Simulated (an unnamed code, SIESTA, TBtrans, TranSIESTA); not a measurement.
**Green-function transport: two Au(100) faces with their outer planes 3.9 Å apart**

Which level of theory is enough for the transmission of two Au(100) faces with their outer planes 3.9 Å apart? The current runs along the third cell vector; the first and last atoms are layers of the leads.

Method: PBE, numerical atomic orbitals (DZP), PseudoDojo norm-conserving files converted to PSML; other levels are named step by step, in the first sound run; inputs show where later runs differ, in SIESTA 5.4.2, TranSIESTA 5.4.2, TBtrans 5.4.2 and the unnamed code.

## Step 1: Starting point

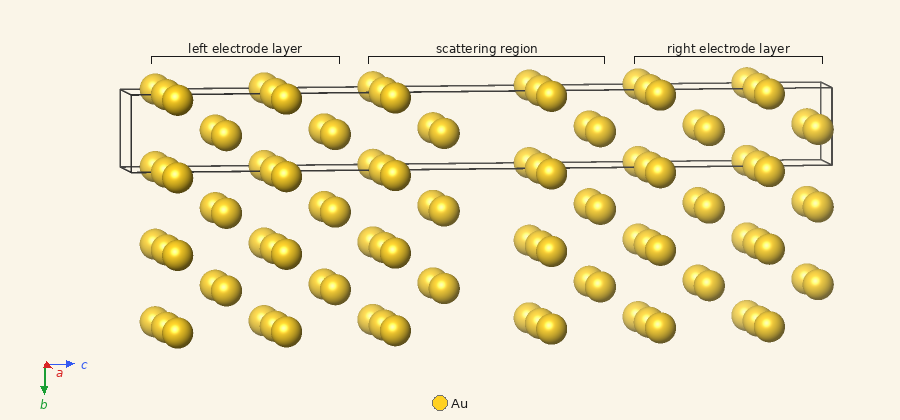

The starting structure, seen from the side, with the c axis across the page (gold yellow). 2×3×1 cells are drawn. Some periodic images of atoms are drawn too.

The cell holds 12 atoms: 12 Au. Its edges and angles: a = 2.949 Å, b = 2.949 Å, c = 26.835 Å, α = 90.0°, β = 90.0°, γ = 90.0°. Regions: left electrode layer, 4 atoms (4 Au); scattering region, 4 atoms (4 Au); right electrode layer, 4 atoms (4 Au). The structure's axis is c.

As a file:

```xyz
12
Lattice="2.9486 0.0000 0.0000 0.0000 2.9486 0.0000 0.0000 0.0000 26.8350" Properties=species:S:1:pos:R:3 pbc="T T T"
Au    0.0000    0.0000    1.0425
Au    1.4743    1.4743    3.1275
Au    0.0000    0.0000    5.2125
Au    1.4743    1.4743    7.2975
Au    0.0000    0.0000    9.3825
Au    1.4743    1.4743   11.4675
Au    0.0000    0.0000   15.3675
Au    1.4743    1.4743   17.4525
Au    0.0000    0.0000   19.5375
Au    1.4743    1.4743   21.6225
Au    0.0000    0.0000   23.7075
Au    1.4743    1.4743   25.7925
```

## Step 2: The electrode

First the electrode alone: a periodic run of one principal layer, saved for the self-energies. Its Fermi level is the reference for all that follows.

The input, ELEC.fdf:

```
SystemLabel ELEC
NumberOfAtoms 4
NumberOfSpecies 1
%block ChemicalSpeciesLabel
  1 79 Au
%endblock ChemicalSpeciesLabel
LatticeConstant 1.0 Ang
%block LatticeVectors
  2.948635 0.000000 0.000000
  0.000000 2.948635 0.000000
  0.000000 0.000000 8.340000
%endblock LatticeVectors
AtomicCoordinatesFormat Ang
%block AtomicCoordinatesAndAtomicSpecies
  0.000000 0.000000 1.042500 1
  1.474318 1.474318 3.127500 1
  0.000000 0.000000 5.212500 1
  1.474318 1.474318 7.297500 1
%endblock AtomicCoordinatesAndAtomicSpecies
XC.Functional GGA
XC.Authors PBE
PAO.BasisSize DZP
PAO.EnergyShift 0.01 Ry
PAO.SplitNorm 0.15
Mesh.Cutoff 300 Ry
ElectronicTemperature 300 K
Spin non-polarized
MaxSCFIterations 200
SCF.MustConverge true
SCF.DM.Tolerance 0.0001
SCF.H.Tolerance 0.001 eV
SCF.Mixer.Method Pulay
SCF.Mixer.Weight 0.05
SCF.Mixer.History 10
WriteMullikenPop 1
%block kgrid.MonkhorstPack
  10 0 0 0.0
  0 10 0 0.0
  0 0 12 0.0
%endblock kgrid.MonkhorstPack
Diag.ParallelOverK true
TS.HS.Save true
TS.DE.Save true
```

Launch:

```
> OMP_NUM_THREADS=1 mpirun -n 4 siesta ELEC.fdf > dzp.lead.out
```

The program printed:

```text
[set-up: chosen lines alone; mixer, timer, moment and ruler lines and repeats of a warning are left out throughout]
                           *  WELCOME TO SIESTA  *
reinit: Reading from file ELEC.fdf
reinit: System Label: ELEC
Semicore shell(s) with  8 electrons included in the valence for Au
%block PAO.Basis                 # Define Basis set
# WARNING: This information might be incomplete!
Au                    5                    # Species label, number of l-shells
 n=5   0   1                         # n, l, Nzeta
   2.437
   1.000
 n=6   0   2                         # n, l, Nzeta
   6.130      4.444
   1.000      1.000
 n=5   1   1                         # n, l, Nzeta
   2.867
   1.000
 n=6   1   1                         # n, l, Nzeta
   6.130
   1.000
 n=5   2   2                         # n, l, Nzeta
   4.668      3.122
   1.000      1.000
%endblock PAO.Basis
siesta: System type = bulk
initatomlists: Number of atoms, orbitals, and projectors:      4    76   100
redata: Spin configuration                          = none
redata: Mesh Cutoff                                 =   300.0000 Ry
redata: Max. number of SCF Iter                     =      200
Total number of electrons:    76.000000
siesta: k-grid: Number of k-points = 660
Attempting to read DM from file... Failed...
InitMesh: MESH = 32 x 32 x 90 = 92160
InitMesh: Mesh cutoff (required, used) =   300.000   321.851 Ry
[...]
iscf     Eharris(eV)        E_KS(eV)     FreeEng(eV)     dDmax    Ef(eV) dHmax(eV)
   scf:    1   -16092.784867   -16112.467434   -16112.471942  1.787945  0.631340 12.001559
   scf:    2   -16118.298302   -16115.436039   -16115.440260  0.102286  0.353362 10.620249
   scf:    3   -16130.434177   -16125.903196   -16125.906714  0.648263 -1.442355  0.136045
   scf:    4   -16125.871098   -16125.890259   -16125.893683  0.018762 -1.513485  0.258978
   scf:    5   -16125.912508   -16125.904945   -16125.908507  0.017784 -1.565467  0.027566
   scf:    6   -16125.903676   -16125.904481   -16125.908062  0.004289 -1.556071  0.050522
   scf:    7   -16125.905256   -16125.904973   -16125.908539  0.003198 -1.553857  0.006355
   scf:    8   -16125.904980   -16125.904977   -16125.908543  0.000300 -1.554951  0.000699
mix: Pulay -- inversion failed, > SVD [rank/size] 3 / 7
   scf:    9   -16125.904978   -16125.904977   -16125.908543  0.000038 -1.555093  0.000080
SCF Convergence by DM+H criterion
max |DM_out - DM_in|         :     0.0000380481
max |H_out - H_in|      (eV) :     0.0000799936
SCF cycle converged after 9 iterations
[...]
siesta: E_KS(eV) =           -16125.9050
[...]
Max    0.005074    constrained
[...]
siesta: Final energy (eV):
siesta:  Band Struct. =   -2503.349806
siesta:       Kinetic =    4621.134144
siesta:       Hartree =    2960.153385
siesta:         Edftu =       0.000000
siesta:       Eso     =       0.000000
siesta:    Ext. field =       0.000000
siesta:         Exch. =   -2668.231951
siesta:         Corr. =    -164.988900
siesta:     Bulk bias =       0.000000
siesta:   Exch.-corr. =   -2833.220852
siesta:  Ion-electron =  -11011.815154
siesta:       Ion-ion =   -9862.156501
siesta:       Ekinion =       0.000000
siesta: D3 dispersion =       0.000000
siesta:         Total =  -16125.904977
siesta:         Fermi =      -1.555093
[...]
WARNING: BASIS_ENTHALPY and BASIS_HARRIS_ENTHALPY files are deprecated. They will be removed in future releases.
[...]
Mulliken Atomic Populations:
Atom #   charge [q] valence [e]  Species
     1    -0.000000   19.000000  Au
     2     0.000000   19.000000  Au
     3    -0.000000   19.000000  Au
     4     0.000000   19.000000  Au
--------------------
 Total    -0.000000
[...]
Job completed
Job completed
```

The job ended after 7.8 s (4 MPI ranks of Arm Neoverse V2, shared host; peak memory 0.65 GiB).

This step gave:

```
free energy                                    : -16125.9085 eV
Fermi energy                                   : -1.555 eV
orbitals                                       : 76
largest coupling past the next principal layer : 0 eV
```

SIESTA lists orbital radii in bohr. The longest on the lead's atoms, 6.13 bohr, is 3.24 Å, so two such orbitals overlap up to 6.49 Å; the nearest atoms of layers two apart are 10.63 Å apart. The projectors of the pseudopotentials let the Hamiltonian reach a little farther than the overlap.

A principal layer may touch only the next one. The stored Hamiltonian has no element past the next layer.

## Step 3: Self-consistent junction, 0 V, case PBE, DZP

This step: PBE, numerical atomic orbitals (DZP), PseudoDojo norm-conserving files converted to PSML; open system by non-equilibrium Green functions (TranSIESTA 5.4.2).

Now the junction itself. A periodic cycle gives a start, then the density is found from Green functions with open boundaries, summed on a complex contour that starts below the deepest valence shell.

The input, DEV.fdf:

```
SystemLabel DEV
NumberOfAtoms 12
NumberOfSpecies 1
%block ChemicalSpeciesLabel
  1 79 Au
%endblock ChemicalSpeciesLabel
LatticeConstant 1.0 Ang
%block LatticeVectors
  2.948635 0.000000 0.000000
  0.000000 2.948635 0.000000
  0.000000 0.000000 26.835000
%endblock LatticeVectors
AtomicCoordinatesFormat Ang
%block AtomicCoordinatesAndAtomicSpecies
  0.000000 0.000000 1.042500 1
  1.474318 1.474318 3.127500 1
  0.000000 0.000000 5.212500 1
  1.474318 1.474318 7.297500 1
  0.000000 0.000000 9.382500 1
  1.474318 1.474318 11.467500 1
  0.000000 0.000000 15.367500 1
  1.474318 1.474318 17.452500 1
  0.000000 0.000000 19.537500 1
  1.474318 1.474318 21.622500 1
  0.000000 0.000000 23.707500 1
  1.474318 1.474318 25.792500 1
%endblock AtomicCoordinatesAndAtomicSpecies
XC.Functional GGA
XC.Authors PBE
PAO.BasisSize DZP
PAO.EnergyShift 0.01 Ry
PAO.SplitNorm 0.15
Mesh.Cutoff 300 Ry
ElectronicTemperature 300 K
Spin non-polarized
MaxSCFIterations 200
SCF.MustConverge true
SCF.DM.Tolerance 0.002
SCF.H.Tolerance 0.03 eV
TS.SCF.DM.Tolerance 0.0001
TS.SCF.H.Tolerance 2.205e-04 Ry
SCF.Mixer.Method Pulay
SCF.Mixer.Weight 0.05
SCF.Mixer.History 10
WriteMullikenPop 1
%block kgrid.MonkhorstPack
  10 0 0 0.0
  0 10 0 0.0
  0 0 2 0.0
%endblock kgrid.MonkhorstPack
%block TS.Elecs
  Left
  Right
%endblock TS.Elecs
%block TS.Elec.Left
  HS ELEC.TSHS
  DM-init bulk
  chemical-potential Left
  semi-inf-direction -A3
  electrode-position 1
  bulk true
  Eta 0.0001 eV
  Out-of-core true
  tbt.Out-of-core false
%endblock TS.Elec.Left
%block TS.Elec.Right
  HS ELEC.TSHS
  DM-init bulk
  chemical-potential Right
  semi-inf-direction +A3
  electrode-position end -1
  bulk true
  Eta 0.0001 eV
  Out-of-core true
  tbt.Out-of-core false
%endblock TS.Elec.Right
%block TS.ChemPots
  Left
  Right
%endblock TS.ChemPots
%block TS.ChemPot.Left
  mu V/2
  contour.eq
    begin
      C-Left
      T-Left
    end
%endblock TS.ChemPot.Left
%block TS.Contour.C-Left
  part circle
  from -130.0 eV + V/2 to -10 kT + V/2
  points 40
  method g-legendre
%endblock TS.Contour.C-Left
%block TS.Contour.T-Left
  part tail
  from prev to inf
  points 10
  method g-fermi
%endblock TS.Contour.T-Left
%block TS.ChemPot.Right
  mu -V/2
  contour.eq
    begin
      C-Right
      T-Right
    end
%endblock TS.ChemPot.Right
%block TS.Contour.C-Right
  part circle
  from -130.0 eV - V/2 to -10 kT - V/2
  points 40
  method g-legendre
%endblock TS.Contour.C-Right
%block TS.Contour.T-Right
  part tail
  from prev to inf
  points 10
  method g-fermi
%endblock TS.Contour.T-Right
TS.Elecs.Neglect.Principal true
TS.Contours.Eq.Pole 2.5 eV
%block TS.Contours.nEq
  neq
%endblock TS.Contours.nEq
%block TS.Contour.nEq.neq
  part line
  from -|V|/2 - 5 kT to |V|/2 + 5 kT
  delta 0.02 eV
  method mid-rule
%endblock TS.Contour.nEq.neq
Diag.ParallelOverK true
SaveElectrostaticPotential true
DM.UseSaveDM true
SolutionMethod transiesta
TS.Voltage 0 eV
TS.SCF.dQ.Converge false
TS.Contours.nEq.Eta 0.005 eV
```

Launch:

```
> OMP_NUM_THREADS=1 mpirun -n 4 siesta DEV.fdf > dzp.scf0.out
```

The program printed:

```text
[set-up: chosen lines alone; mixer, timer, moment and ruler lines and repeats of a warning are left out throughout]
                           *  WELCOME TO SIESTA  *
reinit: Reading from file DEV.fdf
reinit: System Label: DEV
Semicore shell(s) with  8 electrons included in the valence for Au
# WARNING: This information might be incomplete!
siesta: System type = bulk
initatomlists: Number of atoms, orbitals, and projectors:     12   228   300
redata: Spin configuration                          = none
redata: Mesh Cutoff                                 =   300.0000 Ry
redata: Max. number of SCF Iter                     =      200
Total number of electrons:   228.000000
siesta: k-grid: Number of k-points = 116
Electrode: Left has very few k-points in the semi-infinite direction, at least 20 is recommended.
ts: Voltage                                         =    0.0000 Volts
ts: Electronic temperature                          =  300.000000 K
ts: Solution method                                 =    BTD
ts:           >> Electrodes <<
ts: >> Left
ts:   Semi-infinite direction for electrode         = negative wrt. E3
ts:   Chemical shift                                =    0.000000 eV
ts:   Electronic temperature                        =  300.000000 K
ts:   Bulk H, S in electrode region                 =    T
ts: >> Right
ts:   Semi-infinite direction for electrode         = positive wrt. E3
ts:   Chemical shift                                =    0.000000 eV
ts:   Electronic temperature                        =  300.000000 K
ts:   Bulk H, S in electrode region                 =    T
ts:            >> Residual contour <<
ts:    Number of poles                              =   16
ts:          >> Equilibrium contour <<
 Left principal cell is perfect!
 Right principal cell is perfect!
Attempting to read DM, EDM from TSDE file... Failed...
Attempting to read DM from file... Failed...
transiesta: Initialization run using siesta
InitMesh: MESH = 32 x 32 x 288 = 294912
InitMesh: Mesh cutoff (required, used) =   300.000   318.335 Ry
[...]
iscf     Eharris(eV)        E_KS(eV)     FreeEng(eV)     dDmax    Ef(eV) dHmax(eV)
   scf:    1   -48201.563470   -48311.139636   -48311.153160  2.104019  0.480511 54.377979
   scf:    2   -47910.368065   -48222.245182   -48222.258189  0.649426  1.393795170.006083
   scf:    3   -48383.850031   -48337.603522   -48337.612564  0.318256  0.442731 48.654836
   scf:    4   -48374.585174   -48358.521991   -48358.530698  0.353462 -0.497634 29.297318
   scf:    5   -48371.223140   -48365.816884   -48365.826424  0.147722 -0.740028 15.420827
   scf:    6   -48371.097554   -48372.046693   -48372.056722  0.514949 -1.981354 19.660588
   scf:    7   -48377.135603   -48376.142808   -48376.151599  0.166211 -2.273179  1.125569
   scf:    8   -48376.001038   -48376.215388   -48376.224662  0.081486 -2.227503  3.808211
   scf:    9   -48376.200872   -48376.209246   -48376.218629  0.007999 -2.217464  3.807063
   scf:   10   -48376.305199   -48376.261275   -48376.270609  0.007997 -2.203382  2.584680
   scf:   11   -48376.337661   -48376.316172   -48376.325143  0.025654 -2.220892  1.108046
   scf:   12   -48376.338951   -48376.334404   -48376.343435  0.014991 -2.230327  0.550444
   scf:   13   -48376.335918   -48376.335894   -48376.344884  0.004303 -2.227730  0.130699
   scf:   14   -48376.333430   -48376.335487   -48376.344561  0.005117 -2.228724  0.234377
   scf:   15   -48376.334616   -48376.336079   -48376.345218  0.007918 -2.251394  0.160306
   scf:   16   -48376.334196   -48376.336004   -48376.345206  0.006110 -2.244502  0.170742
   scf:   17   -48376.336186   -48376.336532   -48376.345691  0.004276 -2.246559  0.104115
   scf:   18   -48376.336586   -48376.336589   -48376.345760  0.000962 -2.246605  0.008262
SCF Convergence by DM+H criterion
max |DM_out - DM_in|         :     0.0009620758
max |H_out - H_in|      (eV) :     0.0082619911
SCF cycle converged after 18 iterations
[...]
*  WELCOME TO TRANSIESTA  *
[...]
transiesta: Initializing bulk DM in electrodes.
[...]
transiesta: Charge distribution, target =    228.00000
Total charge                  [Q]  :    228.01154
Device                        [D]  :     75.42046
Left                          [E1] :    75.42801
Left                 / device [C1] :     0.58153
Right                         [E2] :    75.42801
Right                / device [C2] :     0.58153
Other                         [O]  :      0.57199
Excess charge                [dQ]  :  1.15385E-02
ts-q:         D        E1        C1        E2        C2         dQ
ts-q:    75.434    75.428     0.583    75.428     0.583  0.278E-01
[...]
iscf     Eharris(eV)        E_KS(eV)     FreeEng(eV)     dDmax    Ef(eV) dHmax(eV)
ts-scf:    1   -58150.064005   -58149.966717   -58149.966717  0.005424 -2.246605  0.696928
ts-q:    75.381    75.428     0.563    75.428     0.563 -0.654E-01
ts-scf:    2   -58148.380200   -58149.264197   -58149.264197  0.019519 -2.246605  1.871683
ts-q:    75.420    75.428     0.577    75.428     0.577  0.206E-02
ts-scf:    3   -58150.288273   -58149.771660   -58149.771660  0.014005 -2.246605  0.030504
ts-q:    75.421    75.428     0.576    75.428     0.576  0.168E-02
ts-scf:    4   -58149.725388   -58149.748615   -58149.748615  0.000314 -2.246605  0.028673
ts-q:    75.421    75.428     0.576    75.428     0.576  0.160E-02
ts-scf:    5   -58149.748300   -58149.748478   -58149.748478  0.000181 -2.246605  0.023098
ts-q:    75.421    75.428     0.576    75.428     0.576  0.112E-02
ts-scf:    6   -58149.722930   -58149.735830   -58149.735830  0.000753 -2.246605  0.042762
ts-q:    75.425    75.428     0.574    75.428     0.574  0.146E-02
ts-scf:    7   -58149.614817   -58149.675384   -58149.675384  0.001833 -2.246605  0.113944
ts-q:    75.421    75.428     0.576    75.428     0.576  0.978E-03
ts-scf:    8   -58149.768091   -58149.722008   -58149.722008  0.001994 -2.246605  0.057449
ts-q:    75.423    75.428     0.575    75.428     0.575  0.130E-02
ts-scf:    9   -58149.687150   -58149.704533   -58149.704533  0.000836 -2.246605  0.019192
mix: Pulay -- inversion failed, > SVD [rank/size] 6 / 8
ts-q:    75.422    75.428     0.576    75.428     0.576  0.118E-02
ts-scf:   10   -58149.713223   -58149.708908   -58149.708908  0.000198 -2.246605  0.000770
ts-q:    75.422    75.428     0.576    75.428     0.576  0.118E-02
ts-scf:   11   -58149.709384   -58149.709146   -58149.709146  0.000004 -2.246605  0.000674
SCF Convergence by DM+H criterion
max |DM_out - DM_in|         :     0.0000040534
max |H_out - H_in|      (eV) :     0.0006737155
     Q(TS) - Q(dev)          :     0.0011787054
SCF cycle converged after 11 iterations
[...]
siesta: E_KS(eV) =           -48376.2760
[...]
Max    0.149830    constrained
[...]
Max    0.149830    constrained
[...]
transiesta: Charge distribution, target =    228.00000
Total charge                  [Q]  :    228.00118
Device                        [D]  :     75.42207
Left                          [E1] :    75.42801
Left                 / device [C1] :     0.57555
Right                         [E2] :    75.42801
Right                / device [C2] :     0.57555
Other                         [O]  :      0.57199
Excess charge                [dQ]  :  1.17871E-03
[...]
siesta: Final energy (eV):
siesta:  Band Struct. =   -7647.939814
siesta:       Kinetic =   13866.399278
siesta:       Hartree =   14555.538351
siesta:         Edftu =       0.000000
siesta:       Eso     =       0.000000
siesta:    Ext. field =       0.000000
siesta:         Exch. =   -8004.254931
siesta:         Corr. =    -493.936090
siesta:     Bulk bias =       0.000000
siesta:   Exch.-corr. =   -8498.191021
siesta:  Ion-electron =  -44528.723901
siesta:       Ion-ion =  -23771.298730
siesta:       Ekinion =       0.000000
siesta: D3 dispersion =       0.000000
siesta:         Total =  -48376.276023
ts:         E-dN  =       0.000000
ts:     Band Stru =   -2535.574632
ts:       Kinetic =    4632.443026
ts:      Ion-elec =  -45068.200773
ts:         Total =  -58149.709146
siesta:         Fermi =      -2.246605
siesta: Atomic forces (eV/Ang):
siesta:      1    0.000002    0.000002    0.004855
siesta:      2   -0.000001   -0.000001   -0.006690
siesta:      3    0.000002    0.000002    0.014531
siesta:      4   -0.000001   -0.000001   -0.030925
siesta:      5    0.000001    0.000001    0.149813
siesta:      6    0.000000    0.000000   -0.008233
siesta:      7    0.000001    0.000001    0.008225
siesta:      8   -0.000001   -0.000001   -0.149830
siesta:      9    0.000002    0.000002    0.030947
siesta:     10   -0.000000   -0.000000   -0.014527
siesta:     11    0.000002    0.000002    0.006689
siesta:     12   -0.000001   -0.000001   -0.004855
siesta: ----------------------------------------
siesta:    Tot    0.000004    0.000004   -0.000002
[...]
WARNING: BASIS_ENTHALPY and BASIS_HARRIS_ENTHALPY files are deprecated. They will be removed in future releases.
[...]
Mulliken Atomic Populations:
Atom #   charge [q] valence [e]  Species
     1    -0.000000   19.000000  Au
     2     0.000000   19.000000  Au
     3     0.000017   18.999983  Au
     4    -0.001798   19.001798  Au
     5    -0.016086   19.016086  Au
     6     0.017279   18.982721  Au
     7     0.017273   18.982727  Au
     8    -0.016085   19.016085  Au
     9    -0.001796   19.001796  Au
    10     0.000017   18.999983  Au
    11    -0.000000   19.000000  Au
    12     0.000000   19.000000  Au
--------------------
 Total    -0.001179
[...]
Job completed
Job completed
```

The job ended after 64 s (4 MPI ranks; peak memory 0.76 GiB).

Numbers from this step:

* orbitals: 228
* excess charge of the open region: 0.00118 e

The potential energy less E_F, planar mean oscillates, so the rows of the table below give means over windows of 2.14 Å about each position, cut where the curve ends. Its maxima inside the range that stand out by 2 % of the span (Å: eV): 2.0: -0.976, 4.2: -0.951, 6.2: -0.931, 8.4: -0.980, 10.4: -0.834, 13.4: 4.46, 16.4: -0.834, 18.4: -0.981, 20.6: -0.931, 22.6: -0.951, 24.8: -0.976. Its minima: 1.0: -25.6, 3.2: -25.5, 5.2: -25.6, 7.3: -25.5, 9.4: -25.6, 11.5: -25.4, 15.4: -25.4, 17.4: -25.6, 19.6: -25.5, 21.6: -25.6, 23.7: -25.5, 25.8: -25.6.

Electrostatic, planar mean. Potential energy less E_F, planar mean against z; means over each step:

```csv
z (Å),"potential energy less E_F, planar mean (eV)"
1.07,-11.6
3.21,-11.6
5.35,-11.6
7.49,-11.7
9.63,-11.7
11.77,-10.4
13.91,1.33
16.05,-11.9
18.19,-12.1
20.33,-12.1
22.47,-12.2
24.61,-12.2
```

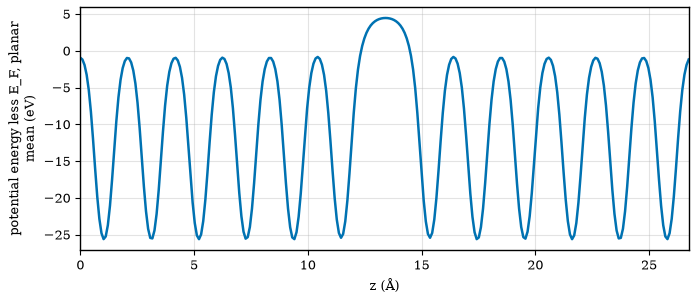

Potential energy less E_F, planar mean against z.

The open region is not held to a fixed charge; it ends 0.0012 electron over neutrality, which is small.

(Continued in part 2 of 4.)

[Logs are printed without paths, hosts, clocks, repeated set-up lines and the standing remarks that a program may print on its own settings, such as how far it seeks lower states.]

[Hosts, paths, dates, database ids (printed as entryN), source tags and the programs' standing remarks are cut or masked in the printed files.]

[The hand estimate by Mott's formula is printed only where it lies within 25 % of the full integral.]
